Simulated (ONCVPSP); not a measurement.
Run report: Ge, pseudopotential generation

System: germanium (Ge, Z = 32), core [Ne], reference valence 3s2 3p6 3d10 4s2 4p2, valence charge 22.
Method: ONCV potential, PBE, scalar-relativistic, made with ONCVPSP 4.0.1.

Input:
```
# ATOM AND REFERENCE CONFIGURATION
# atsym  z   nc   nv     iexc    psfile
  Ge 32.00    3    5        4      upf
#
#   n    l    f
    1    0    2.00
    2    0    2.00
    2    1    6.00
    3    0    2.00
    3    1    6.00
    3    2   10.00
    4    0    2.00
    4    1    2.00
#
# PSEUDOPOTENTIAL AND OPTIMIZATION
# lmax
    2
#
#   l,   rc,      ep,       ncon, nbas, qcut
    0    0.95    0.00    4    7   12.50
    1    1.25    0.00    4    7    8.80
    2    0.65    0.00    3    7   14.50
#
# LOCAL POTENTIAL
# lloc, lpopt,  rc(5),   dvloc0
    4    4    0.60    0.00
#
# VANDERBILT-KLEINMAN-BYLANDER PROJECTORs
# l, nproj, debl
    0    2    1.90
    1    2    2.50
    2    2    0.15
#
# MODEL CORE CHARGE
# icmod, fcfact, rcfact
    0    0.00    0.00
#
# LOG DERIVATIVE ANALYSIS
# epsh1, epsh2, depsh
   -8.00    5.00    0.04
#
# OUTPUT GRID
# rlmax, drl
    6.00    0.01
#
# TEST CONFIGURATIONS
# ncnf
    4
# nvcnf
#   n    l    f
    5
    3    0    2.00
    3    1    6.00
    3    2   10.00
    4    0    2.00
    4    1    1.00
#
    5
    3    0    2.00
    3    1    6.00
    3    2   10.00
    4    0    2.00
    4    1    0.00
#
    5
    3    0    2.00
    3    1    6.00
    3    2   10.00
    4    0    1.00
    4    1    0.00
#
    5
    3    0    2.00
    3    1    6.00
    3    2   10.00
    4    0    0.00
    4    1    4.00
#
```

Hardware: 1 CPU thread, shared host.

Launched with:
```bash
oncvpsp.x < Ge.dat > Ge.out
```

Output (extracts):
```
ONCVPSP  (Optimized Norm-Conservinng Vanderbilt PSeudopotential)
scalar-relativistic version 4.0.1

#   n    l    f        energy (Ha)
    1    0    2.00    -4.0281571E+02
    2    0    2.00    -5.0412488E+01
    2    1    6.00    -4.4051811E+01
    3    0    2.00    -6.1919266E+00
    3    1    6.00    -4.2489733E+00
    3    2   10.00    -1.0771536E+00
    4    0    2.00    -4.3112376E-01
    4    1    2.00    -1.4315416E-01

Reference configufation results
  iterations    25
  all-electron total energy (Ha)   -2.09883316D+03

Begin loop to  construct optimized pseudo wave functions
and semi-local pseudopoentials for all angular momenta

Calculating optimized projector #   1

 for l=   0

    Fraction of norm inside rc  0.910601
    Optimizing pswf for qcut=  12.52 a_B^-1,  ecut=  78.39 Ha
    Residual kinetic energy error=  1.38D-05 Ha

    Energy error per electron        Cutoff
         Ha          eV             Ha
         0.01000     0.27211       47.93
         0.00100     0.02721       61.10
         0.00010     0.00272       70.27
         0.00001     0.00027       86.19

Calculating optimized projector #   2

 for l=   0

    Fraction of norm inside rc  0.041131
    Optimizing pswf for qcut=  12.52 a_B^-1,  ecut=  78.39 Ha
    Residual kinetic energy error=  1.05D-05 Ha

    Energy error per electron        Cutoff
         Ha          eV             Ha
         0.01000     0.27211       36.42
         0.00100     0.02721       55.02
         0.00010     0.00272       67.70
         0.00001     0.00027       78.66

Calculating optimized projector #   1

 for l=   1

    Fraction of norm inside rc  0.972946
    Optimizing pswf for qcut=   8.81 a_B^-1,  ecut=  38.79 Ha
    Residual kinetic energy error=  1.36D-03 Ha

    Energy error per electron        Cutoff
         Ha          eV             Ha
         0.01000     0.27211       32.89
         0.00100     0.02721       40.47
         0.00010     0.00272       91.94
         0.00001     0.00027      125.65

Calculating optimized projector #   2

 for l=   1

    Fraction of norm inside rc  0.041912
    Optimizing pswf for qcut=   8.81 a_B^-1,  ecut=  38.79 Ha
    Residual kinetic energy error=  3.41D-04 Ha

    Energy error per electron        Cutoff
         Ha          eV             Ha
         0.01000     0.27211       26.41
         0.00100     0.02721       35.16
         0.00010     0.00272       51.59
         0.00001     0.00027      107.53

WARNING wellstate: negative energy specified for n= 4 l=  2
WARNING scattering state with energy  0.25000000
WARNING will be used for the first projector

   Wellstate for l =  2  n =  4
     eigenvalue =   0.2500
     asymptotic potential =   0.7500
     half-point radius =  6.5786

Calculating optimized projector #   1

 for l=   2

    Fraction of norm inside rc  0.497501
    Optimizing pswf for qcut=  14.50 a_B^-1,  ecut= 105.06 Ha
    Residual kinetic energy error=  3.22D-02 Ha

    Energy error per electron        Cutoff
         Ha          eV             Ha
         0.01000     0.27211      192.06
         0.00100     0.02721      501.66

Calculating optimized projector #   2

 for l=   2

    Fraction of norm inside rc  0.013626
    Optimizing pswf for qcut=  14.50 a_B^-1,  ecut= 105.06 Ha
    Residual kinetic energy error=  1.12D-03 Ha

    Energy error per electron        Cutoff
         Ha          eV             Ha
         0.01000     0.27211       78.00
         0.00100     0.02721      106.66
         0.00010     0.00272      366.41
         0.00001     0.00027      795.62

Construct Vanderbilt / Kleinmman-Bylander projectors

B matrix Hermiticity error, ll=   0
   1   2    1.0349E-03

  Orthonormal projector coefficients  2.5555E+01  5.0732E+00

B matrix Hermiticity error, ll=   1
   1   2    4.5850E-04

  Orthonormal projector coefficients  1.2345E+01 -3.0676E+00

B matrix Hermiticity error, ll=   2
   1   2    1.0802E-04

  Orthonormal projector coefficients -1.1590E+02 -1.4917E+01

Pseudoatom total energy -290.417391

Diagnostic tests using Vanderbilt-Kleinman-Bylander pseudopotentials
  1 or more projectors used as specified by nproj input data

   l    rcore       rmatch      e in        delta e   norm test  slope test

   0   0.9534557   0.9824047  -6.1919266   0.0000065   1.0003021   1.0002982
   0   0.9534557   0.9824047  -0.4311238   0.0000242   1.0001040   1.0000862

   1   1.2554737   1.2935926  -4.2489733  -0.0000058   1.0002835   1.0002688
   1   1.2554737   1.2935926  -0.1431542   0.0000077   1.0000515   1.0000446

   2   0.6501742   0.6699149  -1.0771536  -0.0009999   1.0001696   0.9990127
   2   0.6501742   0.6699149   0.2500000  -0.0019807   1.0004937   1.0004937

 Testing for bound ghosts
   n   l    E NL Schr. Eq   E Basis Diag.   E Cutoff

   1   0       -6.191920       -6.191908    208.59
   2   0       -0.431100       -0.145665    208.59

   2   1       -4.248979       -4.248957    142.55
   3   1       -0.143146        0.012892    142.55

   3   2       -1.078154       -1.014281    608.99

 Testing for highly-localized positive-energy ghosts
       l    <radius>/rc     E Basis Diag.   E Cutoff

       2        0.841994      314.839785    608.99  WARNING - GHOST(+)

Test configuration 0

   n   l     f        eae           eps        diff
   1   0  2.0000 -402.81570560
   2   0  2.0000  -50.41248757
   2   1  6.0000  -44.05181077
   3   0  2.0000   -6.19192659   -6.19192006    6.52D-06
   3   1  6.0000   -4.24897334   -4.24897917   -5.84D-06
   3   2 10.0000   -1.07715362   -1.07815355   -1.00D-03
   4   0  2.0000   -0.43112376   -0.43109959    2.42D-05
   4   1  2.0000   -0.14315416   -0.14314647    7.69D-06

    Total energies and differences
      AE_ref= -2.09883316D+03  AE_tst= -2.09883316D+03  dif=  0.00D+00
      PS_ref= -2.90417391D+02  PS_tst= -2.90417391D+02  dif= -6.25D-13
      PSP excitation error=  6.25D-13

Test configuration 1

   n   l     f        eae           eps        diff
   1   0  2.0000 -403.15060002
   2   0  2.0000  -50.74465659
   2   1  6.0000  -44.38432619
   3   0  2.0000   -6.52362329   -6.52352442    9.89D-05
   3   1  6.0000   -4.58069972   -4.58064717    5.25D-05
   3   2 10.0000   -1.40818962   -1.40917840   -9.89D-04
   4   0  2.0000   -0.72980429   -0.72977450    2.98D-05
   4   1  1.0000   -0.41315242   -0.41313617    1.62D-05

    Total energies and differences
      AE_ref= -2.09883316D+03  AE_tst= -2.09855959D+03  dif=  2.74D-01
      PS_ref= -2.90417391D+02  PS_tst= -2.90143796D+02  dif=  2.74D-01
      PSP excitation error= -2.44D-05

Test configuration 2

   n   l     f        eae           eps        diff
   1   0  2.0000 -403.55957955
   2   0  2.0000  -51.14734444
   2   1  6.0000  -44.78776752
   3   0  2.0000   -6.92516083   -6.92488663    2.74D-04
   3   1  6.0000   -4.98220147   -4.98203538    1.66D-04
   3   2 10.0000   -1.80786425   -1.80885706   -9.93D-04
   4   0  2.0000   -1.07491036   -1.07486871    4.16D-05

    Total energies and differences
      AE_ref= -2.09883316D+03  AE_tst= -2.09799220D+03  dif=  8.41D-01
      PS_ref= -2.90417391D+02  PS_tst= -2.89576361D+02  dif=  8.41D-01
      PSP excitation error= -7.70D-05

Test configuration 3

   n   l     f        eae           eps        diff
   1   0  2.0000 -404.08879965
   2   0  2.0000  -51.66384468
   2   1  6.0000  -45.30535013
   3   0  2.0000   -7.44173834   -7.44139194    3.46D-04
   3   1  6.0000   -5.49827965   -5.49824537    3.43D-05
   3   2 10.0000   -2.31871468   -2.32006510   -1.35D-03
   4   0  1.0000   -1.48670540   -1.48665538    5.00D-05

    Total energies and differences
      AE_ref= -2.09883316D+03  AE_tst= -2.09671363D+03  dif=  2.12D+00
      PS_ref= -2.90417391D+02  PS_tst= -2.88297694D+02  dif=  2.12D+00
      PSP excitation error= -1.73D-04

Test configuration 4

   n   l     f        eae           eps        diff
   1   0  2.0000 -402.94436209
   2   0  2.0000  -50.53585228
   2   1  6.0000  -44.17516320
   3   0  2.0000   -6.31937555   -6.31953688   -1.61D-04
   3   1  6.0000   -4.37602391   -4.37648155   -4.58D-04
   3   2 10.0000   -1.20052774   -1.20199382   -1.47D-03
   4   1  4.0000   -0.19132028   -0.19131317    7.11D-06

    Total energies and differences
      AE_ref= -2.09883316D+03  AE_tst= -2.09823798D+03  dif=  5.95D-01
      PS_ref= -2.90417391D+02  PS_tst= -2.89822208D+02  dif=  5.95D-01
      PSP excitation error= -3.10D-06
```

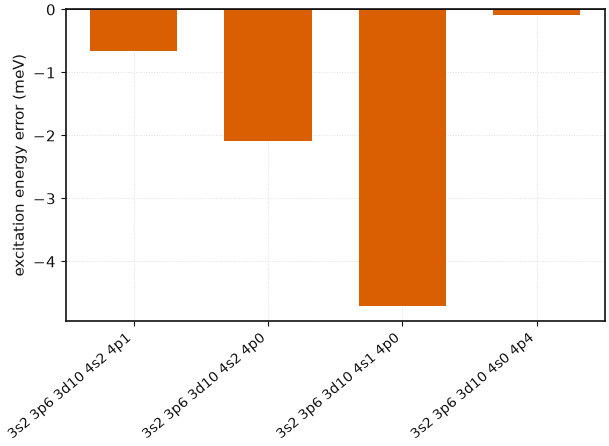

**Figure 1.** Errors, all-electron minus pseudo, of the energies of valence configurations relative to the unpolarised reference 3s2 3p6 3d10 4s2 4p2.

- Worst configuration: 3s2 3p6 3d10 4s1 4p0 (charge +3): the error is -4.7 meV on an all-electron energy of +57.68 eV relative to the reference, or 0.0082 %.
- Errors in meV: 3s2 3p6 3d10 4s2 4p1: -0.7; 3s2 3p6 3d10 4s2 4p0: -2.1; 3s2 3p6 3d10 4s1 4p0: -4.7; 3s2 3p6 3d10 4s0 4p4: -0.1.
- Configurations within 10 meV and within 50 meV: 4 and 4 of 4.

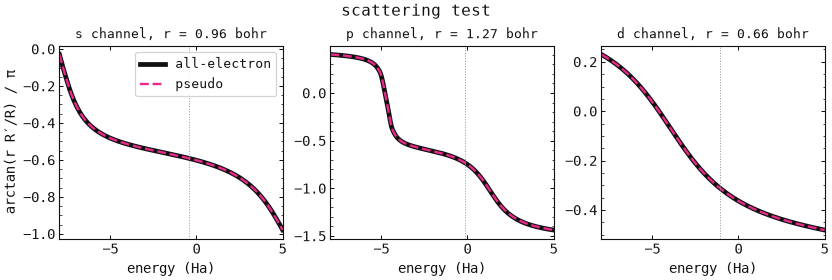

**Figure 2.** Unwrapped phase arctan(r R′/R) in units of π against energy, all-electron (solid) and pseudo (dashed); the pseudo phase is matched to the all-electron one at the reference energy. Here R(r) is the radial function. The dotted line marks the reference energy of the channel. Not drawn: f: not judged.

- Poles, where the radial function vanishes at the test radius: s: all-electron at -4.5 Ha, pseudo at -4.5 Ha; p: all-electron at -3.9 Ha, pseudo at -3.9 Ha; d: all-electron at no energy in the range, pseudo at no energy in the range.
- Range over which the phases agree within 0.05 rad: s: over the whole range drawn; p: over the whole range drawn; d: over the whole range drawn.
- Ghost states: the plot shows none: the two phases stay within 0.01 rad of each other in all channels drawn. The separate test gives: no bound ghost flagged; no localised positive-energy state flagged (flags above 300 eV left out).

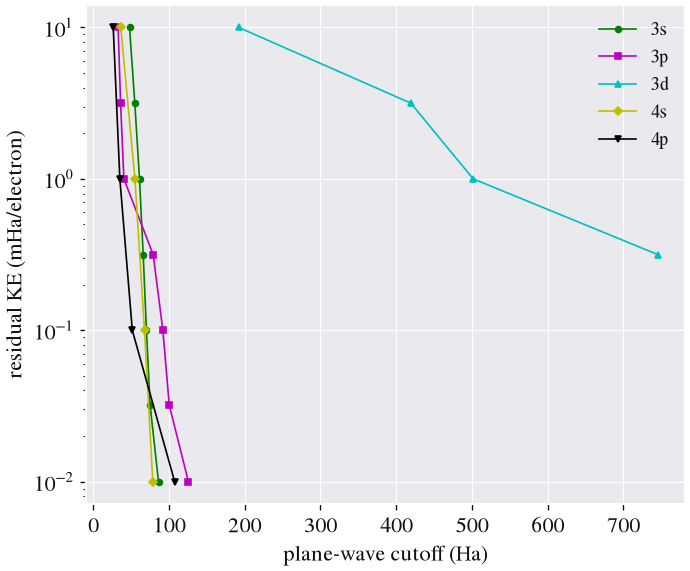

**Figure 3.** Residual kinetic energy of the pseudo-waves (the first of each channel, and further valence shells) beyond the plane-wave cutoff, as the generator prints it.

- Cutoffs for 1 mHa per electron: 3d: 502 Ha; 3s: 61 Ha; 4s: 55 Ha; 3p: 40 Ha; 4p: 35 Ha.
- Hardest wave at 1 mHa per electron: 3d, with rc = 0.65 bohr and qcut = 14.5 1/bohr. The optimisation minimises, but can't always remove, the kinetic energy above qcut²/2 = 105.1 Ha, and a larger rc would as a rule soften the wave at some cost in transferability.
- Cutoffs for the occupied states: 502 Ha for 1 mHa and more than the generator's table reaches for 0.1 mHa per electron. The first is set by 3d.

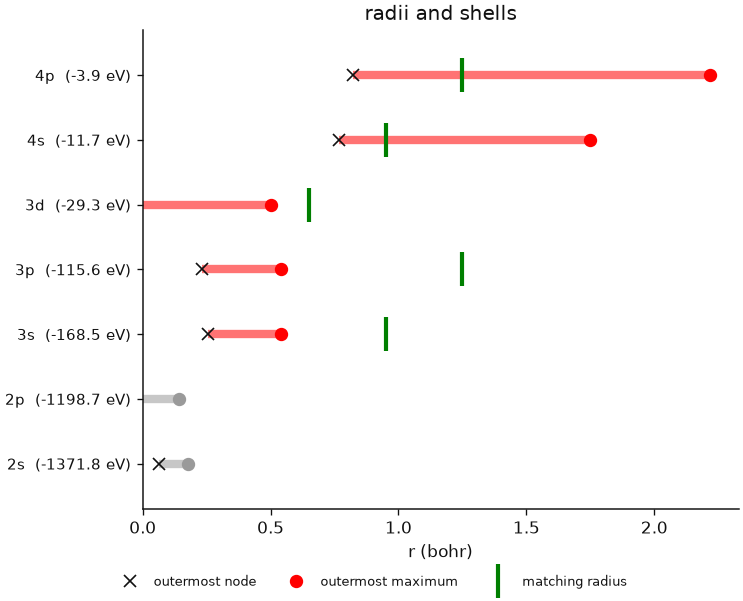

**Figure 4.** Outer shells of the all-electron reference atom: each bar runs from the outermost node (or the nucleus) to the outermost maximum of u(r); the tick is the radius chosen for the pseudo-wave. Shells without a tick have no pseudo-wave of their own. Levels, nodes and maxima are from ld1.x, scalar-relativistic.

- Radii against the shells: 3s: 0.95 bohr, outside the maximum; 3p: 1.25 bohr, outside the maximum; 3d: 0.65 bohr, outside the maximum; 4s: 0.95 bohr, between node and maximum; 4p: 1.25 bohr, between node and maximum.

Summary:

- outcome: generated
- cutoffs needed: 502 Ha and more than the generator's table reaches (the cutoffs at which the residual kinetic energy of the hardest occupied pseudo-wave falls to 1 and 0.1 mHa per electron)
- ghost test: no bound ghost flagged; no localised positive-energy state flagged (flags above 300 eV left out)
- largest excitation error: -4.7 meV (all-electron minus pseudo) for 3s2 3p6 3d10 4s1 4p0, out of 4 test configurations
- range over which the phases arctan(r R′/R) at the test radius agree within 0.05 rad (a looser test near the poles than one of phase shifts): s: over the whole range computed; p: over the whole range computed; d: over the whole range computed; f: not judged, local potential alone
- wall time: 3.1 s

Remarks:

Warnings of the program, in the generation or the tests: wellstate: negative energy specified for n= 4 l= 2.
